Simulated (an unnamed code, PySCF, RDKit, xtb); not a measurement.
# AlSi2HO: from the formula to a structure, part 2 of 2

Only the formula AlSi2HO is given. Aim: find the structure of lowest free energy at 298.15 K, then its properties.

xtb, the unnamed code and PySCF; isolated molecules. The steps go on from the part before.

### Step 11. c800t at CCSD(T)/def2-TZVP

File input.yaml:

```yaml
crystal:
  periodic: [false, false, false]
  atoms:
    - {symbol: Al, position_ang: [-0.605414, 0.495328, -0.718234]}
    - {symbol: O, position_ang: [1.098642, -0.019508, -1.022688]}
    - {symbol: Si, position_ang: [0.775662, -1.640261, -1.176590]}
    - {symbol: Si, position_ang: [-1.410629, -1.813155, -0.218213]}
    - {symbol: H, position_ang: [-0.958071, 2.036076, -0.837445]}
basis:
  gaussian:
    orbitals: def2-TZVP
magnetization:
  spin_polarized: true
  initial_magnetization: 2
correlation:
  method: ccsd_t
  frozen_orbitals: {Si: 5, H: 0, Al: 5, O: 1}
scf:
  omitted_lower_state_checks: [cluster_reference]
```

On the command line:

```sh
dft run input.yaml --threads 1 --pin off --max-ram 2610MiB --events-out events.jsonl --progress --plain --runs-dir runs
```

What it wrote, shortened:

```text
Warning: RAYON_NUM_THREADS=1 ignored (pool sized by the plan → 1); use --threads N
Functional definition: HF
  name "HF"
[...]
923 factors; integrals over basis functions are off by at most 1.1e-3 eV
[...]
mean field -24361.74529252 eV, -895.2776265159 hartree, gradient 5.0e-6 eV, S^2 2.063940; 5 other end points of the search recorded, 0 dependent functions left out
16 core orbitals not correlated: weight in the atoms' cores, before any rotation towards them, 1.000 or more for the frozen orbitals, at most 0.000 for the correlated occupied ones
reference -24361.74529252 eV, -895.2776265159 hartree; 10, 8 occupied and 122, 124 virtual orbitals, 923 factors
second order -13.02434341 eV of doubles, -0.00000000 eV of singles
cycle   1  -13.23952719 eV  change   -2.2e-1 eV  update   1.3e-1
[...]
cycle  16  -13.88611561 eV  change    1.6e-5 eV  update   1.7e-5
perturbative correction -0.75785223 eV, -0.0278505557 hartree
Total energy: -24376.38926035 eV, -895.8157824079 hartree
Checks for a lower state left out: cluster_reference
```

Run time: 56 s. Hardware: 1 thread of Intel Xeon 6975P-C (Granite Rapids), shared host; peak memory 1.9 GiB.

For c042, c800 the log finds that unrestricted Hartree-Fock orbitals lie lower, a sign to watch the closed-shell reference there.

### Step 12. The ranking

Energies in kcal/mol from c042; G adds the thermal terms to the CCSD(T)/def2-TZVP energy.

```tsv
label	SMILES	spin	PBE0-D3(BJ)/pcseg-1	HF/def2-TZVP	MP2/def2-TZVP	CCSD(T)/def2-TZVP	G	share at equilibrium	T1
c042	[OH][Al]1[Si][Si]1 ‡	singlet	0.0	0.0	0.0	0.0	0.0	97.5 %	0.018
c800t	[O]1[AlH]2[Si][Si]12 ‡	triplet	3.0	-16.7	9.5	4.2	2.2	2.3 %	0.027
c412a	[O]1[AlH][Si][Si]1	triplet	3.3	-17.0	11.5	5.5	3.8	0.2 %	0.027
c800	[O]1[AlH][Si][Si]1 ‡	singlet	6.2	3.6	12.3	6.9	6.1	< 0.1 %	0.035
```

‡ marks the bonded skeleton alone, with all bonds drawn single: no Lewis structure was assigned that passes a check against the bond lengths.

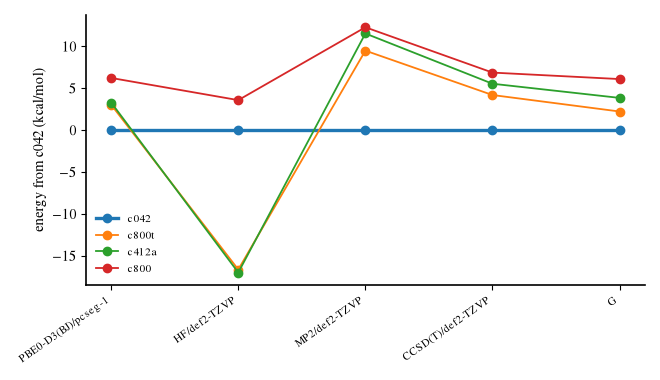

The finalists at each level, measured from c042.

Lowest found: c042, `[OH][Al]1[Si][Si]1` ‡, a singlet of point group Cs. Bond lengths: Al1–O2 1.685 Å, Al1–Si3 2.383 Å, Al1–Si4 2.383 Å, Si3–Si4 2.185 Å, O2–H5 0.959 Å. Angles: O2–Al1–Si3 152.7°, O2–Al1–Si4 152.7°, Si3–Al1–Si4 54.6°, Al1–Si3–Si4 62.7°, Al1–Si4–Si3 62.7°, Al1–O2–H5 137.4°.

```xyz
5

Al    0.4095   -0.4641   -0.1391
O    -0.3953   -1.7164    0.6504
Si    0.7498    1.0013   -1.9869
Si    2.1543    1.1489   -0.3202
H    -1.1211   -1.8082    1.2701
```

‡ marks the bonded skeleton alone, with all bonds drawn single: no Lewis structure was assigned that passes a check against the bond lengths.

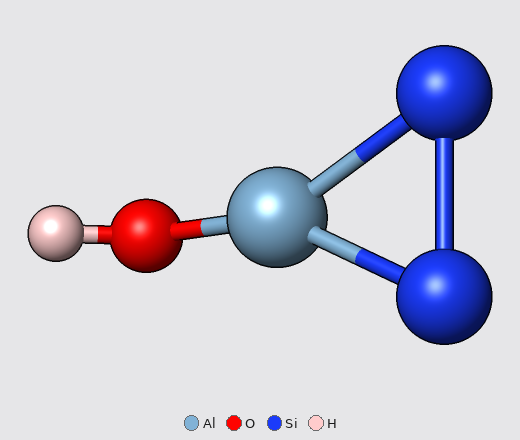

The lowest structure found, seen from a chosen angle (aluminium light blue, oxygen red, silicon blue, hydrogen pink).

### Step 13. Density, orbitals and dipole (PBE0/def2-TZVPD)

File input.yaml:

```yaml
crystal:
  periodic: [false, false, false]
  atoms:
    - {symbol: Al, position_ang: [0.409495, -0.464109, -0.139113]}
    - {symbol: O, position_ang: [-0.395350, -1.716393, 0.650405]}
    - {symbol: Si, position_ang: [0.749765, 1.001282, -1.986862]}
    - {symbol: Si, position_ang: [2.154278, 1.148917, -0.320189]}
    - {symbol: H, position_ang: [-1.121078, -1.808169, 1.270108]}
basis:
  gaussian: {orbitals: def2-TZVPD}
hamiltonian: {xc: {name: PBE0}}
magnetization: {spin_polarized: false}
output: {forces: true, orbitals: {seedname: orbitals}}
```

On the command line:

```sh
dft run input.yaml --threads 1 --pin off --max-ram 2610MiB --events-out events.jsonl --progress --plain --runs-dir runs
```

What it wrote, shortened:

```text
Warning: RAYON_NUM_THREADS=1 ignored (pool sized by the plan → 1); use --threads N
[... 2 set-up lines as earlier in the session ...]
[...]
1121 factors; their error is unknown
[...]
mean field -24404.54546504 eV, -896.8505038451 hartree, gradient 2.6e-5 eV, S^2 0.000000; 0 other end points of the search recorded, 0 dependent functions left out
[...]
reference -24404.54550033 eV, -896.8505051421 hartree; 25, 25 occupied and 153, 153 virtual orbitals, 1121 factors
[...]
Atom 0 at     0.409495    -0.464109    -0.139113 Å, force    -0.299621    -0.327158     0.281763 eV/Å
Atom 1 at    -0.395350    -1.716393     0.650405 Å, force     0.076421     0.227407    -0.084635 eV/Å
Atom 2 at     0.749765     1.001282    -1.986862 Å, force     0.051093    -0.000307     0.049106 eV/Å
Atom 3 at     2.154278     1.148917    -0.320189 Å, force    -0.039507    -0.009983    -0.058135 eV/Å
Atom 4 at    -1.121078    -1.808169     1.270108 Å, force     0.211614     0.110041    -0.188099 eV/Å
Dipole moment:    -0.315781    -0.142221     0.278504 e Å
```

It took 5.7 s on 1 thread of Intel Xeon 6975P-C (Granite Rapids), shared host.

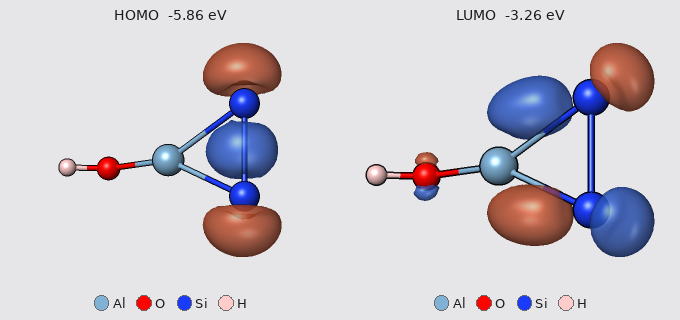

Frontier orbitals of this run, surfaces at ±0.2 Å^-3/2.

### Step 14. Frequencies after a tight-binding relaxation (GFN2-xTB)

File start.xyz:

```xyz
5
c042
Al     0.409495    -0.464109    -0.139113
O     -0.395350    -1.716393     0.650405
Si     0.749765     1.001282    -1.986862
Si     2.154278     1.148917    -0.320189
H     -1.121078    -1.808169     1.270108
```

On the command line:

```sh
xtb start.xyz --gfn 2 --ohess tight
```

What it wrote, shortened:

```text
[...]
         ::                     SUMMARY                     ::
         :::::::::::::::::::::::::::::::::::::::::::::::::::::
         :: total energy              -9.046532841218 Eh    ::
         :: gradient norm              0.000422832734 Eh/a0 ::
         :: HOMO-LUMO gap              1.193771286995 eV    ::
         ::.................................................::
         :: SCC energy                -9.103447494321 Eh    ::
         :: -> isotropic ES            0.019224471587 Eh    ::
         :: -> anisotropic ES         -0.000808909002 Eh    ::
         :: -> anisotropic XC         -0.022094258794 Eh    ::
         :: -> dispersion             -0.003189849382 Eh    ::
         :: repulsion energy           0.056914653103 Eh    ::
         :: add. restraining           0.000000000000 Eh    ::
         :: total charge              -0.000000000000 e     ::
         :::::::::::::::::::::::::::::::::::::::::::::::::::::
[...]
          | TOTAL ENERGY               -9.046532841121 Eh   |
          | TOTAL ENTHALPY             -9.024690976849 Eh   |
          | TOTAL FREE ENERGY          -9.059107861243 Eh   |
          | GRADIENT NORM               0.000422850035 Eh/α |
[...]
```

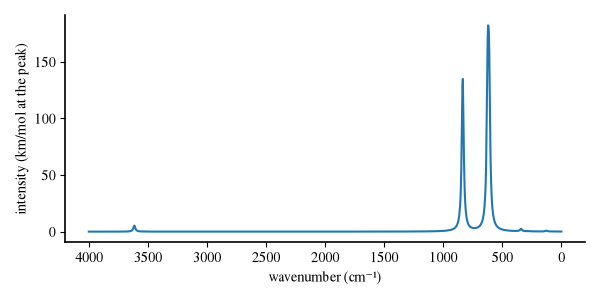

Harmonic infrared spectrum, unscaled, lines broadened by 10 cm⁻¹.

### Step 15. Electronic excitations (TD-CAM-B3LYP/def2-SVPD)

An in-house driver calls PySCF's response routines at TD-CAM-B3LYP/def2-SVPD; it has no typed input.

What it wrote:

```text
coarse grid: 6584 points
cycle   1  E = -896.6614177648  dE =  3.494e-01  |g| = 7.195e-01  |ddm| = 2.706e+00
cycle   2  E = -896.5165833393  dE =  1.448e-01  |g| = 1.136e+00  |ddm| = 3.050e+00
cycle   3  E = -896.7660577478  dE = -2.495e-01  |g| = 5.012e-02  |ddm| = 1.807e+00
cycle   4  E = -896.7668229534  dE = -7.652e-04  |g| = 2.415e-02  |ddm| = 2.166e-01
cycle   5  E = -896.7671112917  dE = -2.883e-04  |g| = 6.808e-03  |ddm| = 6.952e-02
cycle   6  E = -896.7671438106  dE = -3.252e-05  |g| = 1.845e-03  |ddm| = 2.644e-02
cycle   7  E = -896.7671489500  dE = -5.139e-06  |g| = 6.880e-04  |ddm| = 1.031e-02
final grid: 52328 points
cycle   8  E = -896.8917201025  dE = -8.857e-06  |g| = 7.139e-04  |ddm| = 1.641e-02
cycle   9  E = -896.8917203340  dE = -2.316e-07  |g| = 2.795e-04  |ddm| = 2.583e-03
cycle  10  E = -896.8917203772  dE = -4.315e-08  |g| = 1.504e-04  |ddm| = 1.010e-03
cycle  11  E = -896.8917203908  dE = -1.359e-08  |g| = 5.929e-05  |ddm| = 4.126e-04
cycle  12  E = -896.8917203931  dE = -2.304e-09  |g| = 2.433e-05  |ddm| = 1.780e-04
cycle  13  E = -896.8917203938  dE = -6.874e-10  |g| = 1.111e-05  |ddm| = 1.328e-04
converged SCF energy = -896.8917203938

Static polarisability (au): isotropic 103.557, principal 78.174 112.849 119.649

Singlet excitations
state   eV       nm        f      main configurations
  1   1.3595    912.0   0.00212   H->L 0.98
  2   1.4113    878.5   0.00001   H-1->L 0.99
  3   3.0887    401.4   0.00000   H->L+2 0.98
  4   3.4534    359.0   0.00261   H->L+1 0.92
  5   3.5335    350.9   0.00577   H-1->L+2 0.60, H-2->L 0.39
  6   3.5435    349.9   0.02830   H-1->L+1 0.93
  7   3.9454    314.3   0.00012   H->L+3 0.98
  8   4.4955    275.8   0.04074   H-1->L+3 0.85

Triplet excitations (Tamm-Dancoff, eV): 0.6880 1.0886 2.3750
```

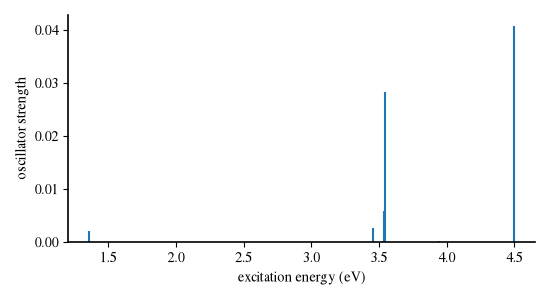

Vertical excitations as sticks.

The roots found:

```tsv
excited state	energy (eV)	strength
1	1.359	0.0021
2	1.411	0.0000
3	3.089	0.0000
4	3.453	0.0026
5	3.534	0.0058
6	3.543	0.0283
7	3.945	0.0001
8	4.495	0.0407
```

### Step 16. NMR shieldings (GIAO PBE0/pcSseg-1)

An in-house driver calls PySCF's response routines at GIAO PBE0/pcSseg-1; it has no typed input.

What it wrote:

```text
coarse grid: 6584 points
cycle   1  E = -896.6062741968  dE =  4.001e-01  |g| = 7.689e-01  |ddm| = 2.475e+00
cycle   2  E = -896.2204077747  dE =  3.859e-01  |g| = 1.550e+00  |ddm| = 1.486e+00
cycle   3  E = -896.7101607880  dE = -4.898e-01  |g| = 1.297e-01  |ddm| = 1.134e+00
cycle   4  E = -896.7139231657  dE = -3.762e-03  |g| = 7.814e-02  |ddm| = 3.207e-01
cycle   5  E = -896.7165379683  dE = -2.615e-03  |g| = 1.771e-02  |ddm| = 1.596e-01
cycle   6  E = -896.7166495305  dE = -1.116e-04  |g| = 5.498e-03  |ddm| = 3.590e-02
cycle   7  E = -896.7166624123  dE = -1.288e-05  |g| = 5.909e-04  |ddm| = 9.528e-03
cycle   8  E = -896.7166625478  dE = -1.354e-07  |g| = 1.831e-04  |ddm| = 1.386e-03
final grid: 52328 points
cycle   9  E = -896.7475609870  dE = -8.287e-06  |g| = 5.804e-03  |ddm| = 9.381e-03
cycle  10  E = -896.7475492542  dE =  1.173e-05  |g| = 9.701e-03  |ddm| = 1.015e-02
cycle  11  E = -896.7475667837  dE = -1.753e-05  |g| = 5.075e-04  |ddm| = 6.602e-03
cycle  12  E = -896.7475667962  dE = -1.250e-08  |g| = 3.154e-04  |ddm| = 1.037e-03
cycle  13  E = -896.7475668403  dE = -4.408e-08  |g| = 7.714e-05  |ddm| = 6.471e-04
cycle  14  E = -896.7475668426  dE = -2.376e-09  |g| = 2.679e-05  |ddm| = 1.555e-04
cycle  15  E = -896.7475668430  dE = -3.106e-10  |g| = 5.744e-06  |ddm| = 5.441e-05
converged SCF energy = -896.7475668430

GIAO shielding tensors (ppm)
atom      isotropic    diamagn.    paramagn.     s11        s22        s33       span
  0 Al     505.077     796.181    -291.103    263.680    480.879    770.673    506.994
  1 O      198.531     390.752    -192.222    -41.416    236.398    400.610    442.026
  2 Si    -804.418     879.866   -1684.285  -2509.885   -724.672    821.302   3331.187
  3 Si    -805.295     879.797   -1685.093  -2511.562   -725.368    821.044   3332.606
  4 H       26.377      30.947      -4.570     17.585     20.306     41.240     23.655
```

Isotropic shieldings (absolute, not shifts):

```tsv
atoms	shielding (ppm)
Al1	505.1
O2	198.5
Si3	-804.4
Si4	-805.3
H5	26.38
```

### Step 17. The cation at the same geometry (PBE0/def2-TZVPD)

Changes to input.yaml since step 13:

```diff
@@ -9,5 +9,9 @@
 basis:
-  gaussian: {orbitals: def2-TZVPD}
-hamiltonian: {xc: {name: PBE0}}
-magnetization: {spin_polarized: false}
-output: {forces: true, orbitals: {seedname: orbitals}}
+  gaussian:
+    orbitals: def2-TZVPD
+total_charge: 1
+magnetization:
+  spin_polarized: true
+  initial_magnetization: 1
+hamiltonian:
+  xc: {name: PBE0}
```

On the command line:

```sh
dft run input.yaml --threads 1 --pin off --max-ram 2610MiB --events-out events.jsonl --progress --plain --runs-dir runs
```

What it wrote, shortened:

```text
Warning: RAYON_NUM_THREADS=1 ignored (pool sized by the plan → 1); use --threads N
[... 2 set-up lines as earlier in the session ...]
[...]
1121 factors; their error is unknown
[...]
mean field -24396.90959629 eV, -896.5698908443 hartree, gradient 1.6e-5 eV, S^2 0.764678; 6 other end points of the search recorded, 0 dependent functions left out
reference -24396.90963094 eV, -896.5698921178 hartree; 25, 24 occupied and 153, 154 virtual orbitals, 1121 factors
Total energy: -24396.90963094 eV, -896.5698921178 hartree
```

It took 16 s on 1 thread of Intel Xeon 6975P-C (Granite Rapids), shared host.

Difference from the parent: 7.64 eV.

### Step 18. The anion at the same geometry (PBE0/def2-TZVPD)

Changes to input.yaml since step 17:

```diff
@@ -9,9 +9,6 @@
 basis:
-  gaussian:
-    orbitals: def2-TZVPD
-total_charge: 1
-magnetization:
-  spin_polarized: true
-  initial_magnetization: 1
-hamiltonian:
-  xc: {name: PBE0}
+  gaussian: {orbitals: def2-TZVPD}
+hamiltonian: {xc: pbe0}
+scf: {lower_state_search: "off"}
+total_charge: -1
+magnetization: {spin_polarized: true, initial_magnetization: 1}
```

On the command line:

```sh
dft run input.yaml --threads 1 --pin off --max-ram 2610MiB --events-out events.jsonl --progress --plain --runs-dir runs
```

What it wrote, shortened:

```text
Warning: RAYON_NUM_THREADS=1 ignored (pool sized by the plan → 1); use --threads N
[... 2 set-up lines as earlier in the session ...]
[...]
1121 factors; their error is unknown
[...]
mean field -24406.15086764 eV, -896.9095013024 hartree, gradient 3.4e-6 eV, S^2 0.764513; 0 other end points of the search recorded, 0 dependent functions left out
reference -24406.15090198 eV, -896.9095025645 hartree; 26, 25 occupied and 152, 153 virtual orbitals, 1121 factors
Total energy: -24406.15090198 eV, -896.9095025645 hartree
Checks for a lower state left out: stability, starts, cluster_reference, orbital_swaps, neighbouring_geometries, increment
```

Run time: 7.2 s. Hardware: 1 thread of Intel Xeon 6975P-C (Granite Rapids), shared host.

Parent less the species with the added electron: 1.61 eV.

### Step 19. The triplet at the same geometry (PBE0/def2-TZVPD)

File input.yaml:

```yaml
basis:
  gaussian:
    orbitals: def2-TZVPD
crystal:
  periodic: [false, false, false]
  atoms:
    - {symbol: Al, position_ang: [0.409495, -0.464109, -0.139113]}
    - {symbol: O, position_ang: [-0.395350, -1.716393, 0.650405]}
    - {symbol: Si, position_ang: [0.749765, 1.001282, -1.986862]}
    - {symbol: Si, position_ang: [2.154278, 1.148917, -0.320189]}
    - {symbol: H, position_ang: [-1.121078, -1.808169, 1.270108]}
magnetization:
  spin_polarized: true
  initial_magnetization: 2
hamiltonian:
  xc: {name: PBE0}
```

On the command line:

```sh
dft run input.yaml --threads 1 --pin off --max-ram 2610MiB --events-out events.jsonl --progress --plain --runs-dir runs
```

What it wrote, shortened:

```text
Warning: RAYON_NUM_THREADS=1 ignored (pool sized by the plan → 1); use --threads N
[... 2 set-up lines as earlier in the session ...]
[...]
1121 factors; their error is unknown
[...]
mean field -24403.91344398 eV, -896.8272774995 hartree, gradient 2.2e-5 eV, S^2 2.014617; 4 other end points of the search recorded, 0 dependent functions left out
reference -24403.91347959 eV, -896.8272788081 hartree; 26, 24 occupied and 152, 154 virtual orbitals, 1121 factors
Total energy: -24403.91347959 eV, -896.8272788081 hartree
```

It took 15 s on 1 thread of Intel Xeon 6975P-C (Granite Rapids), shared host.

It lies 0.63 eV above the singlet.

### Step 20. Stability of the closed-shell solution (PBE0/def2-SVP)

File run.py:

```python
from pyscf import gto, dft

molecule = gto.M(
    atom=[
    ('Al', (0.409495, -0.464109, -0.139113)),
    ('O', (-0.395350, -1.716393, 0.650405)),
    ('Si', (0.749765, 1.001282, -1.986862)),
    ('Si', (2.154278, 1.148917, -0.320189)),
    ('H', (-1.121078, -1.808169, 1.270108)),
],
    basis='def2-svp',
    verbose=3,
    max_memory=1860,
)

mf = dft.RKS(molecule, xc='pbe0')
mf = mf.density_fit(auxbasis='def2-universal-jkfit')
mf.grids.level = 3
mf.max_cycle = 100
mf.kernel()
if not mf.converged:
    mf = mf.newton().run(mf.mo_coeff, mf.mo_occ)

e_tot = mf.e_tot
print('E(%s) = %.9f' % ('PBE0', e_tot))
mo_i, mo_e, stable_i, stable_e = mf.stability(internal=True, external=True, return_status=True)
print('stable: internal', stable_i, 'external', stable_e)
```

On the command line:

```sh
OMP_NUM_THREADS=1 python run.py
```

What it wrote:

```text
converged SCF energy = -896.469602921338
E(PBE0) = -896.469602921
<class 'pyscf.df.df_jk.DFRKS'> wavefunction is stable in the internal stability analysis
<class 'pyscf.df.df_jk.DFRKS'> wavefunction is stable in the real -> complex stability analysis
<class 'pyscf.df.df_jk.DFRKS'> wavefunction is stable in the RHF/RKS -> UHF/UKS stability analysis
stable: internal True external True
```

### Step 21. Summary of results

The summary covers parts 1 to 2.

| quantity | value |
| --- | --- |
| lowest structure found | [OH][Al]1[Si][Si]1 ‡, singlet, Cs |
| next finalist | [O]1[AlH]2[Si][Si]12 ‡, triplet, 2.2 kcal/mol higher in G |
| share at equilibrium, among the finalists | 97.5 % |
| funnel | 41 starts, 26 minima at GFN2-xTB, 19 screening runs, 1 rescued, 6 relaxed, 4 ranked |
| harmonic wavenumbers, lowest and highest (PBE0-D3(BJ)/pcseg-1) | 75 and 3979 cm⁻¹ |
| rotational constants, same geometry | 0.2501, 0.07545, 0.05812 cm⁻¹ |
| dipole moment (PBE0/def2-TZVPD) | 2.13 D |
| HOMO energy (PBE0/def2-TZVPD) | -5.86 eV |
| LUMO energy (PBE0/def2-TZVPD) | -3.26 eV |
| HOMO–LUMO gap (PBE0/def2-TZVPD) | 2.60 eV |
| lowest excitation (TD-CAM-B3LYP/def2-SVPD) | 1.36 eV (f = 0.002) |
| strongest of the states computed, same level | 4.50 eV (f = 0.041) |
| lowest triplet excitation, same level, Tamm-Dancoff | 0.69 eV |
| vertical ionisation energy | 7.64 eV |
| vertical electron affinity | 1.61 eV |
| vertical triplet less singlet | +0.63 eV |

`[OH][Al]1[Si][Si]1` ‡ comes out lowest. It came from a random start; the drawn patterns missed it. The margin, 2.2 kcal/mol, is modest. PBE0-D3(BJ)/pcseg-1 and MP2/def2-TZVP already put its bonding pattern lowest among the structures in one piece; HF/def2-TZVP favours the triplet [O]1[AlH][Si][Si]1. A large T1 diagnostic among the finalists warns that one reference determinant may not suffice. It concerns: the finalist [O]1[AlH][Si][Si]1 ‡ (singlet). Lowest found is not proven lowest: the search is finite, and each finalist counts with one conformer. The lowest isomer need not be the one that is made and kept in a bottle, which depends on barriers.

‡ marks the bonded skeleton alone, with all bonds drawn single: no Lewis structure was assigned that passes a check against the bond lengths.
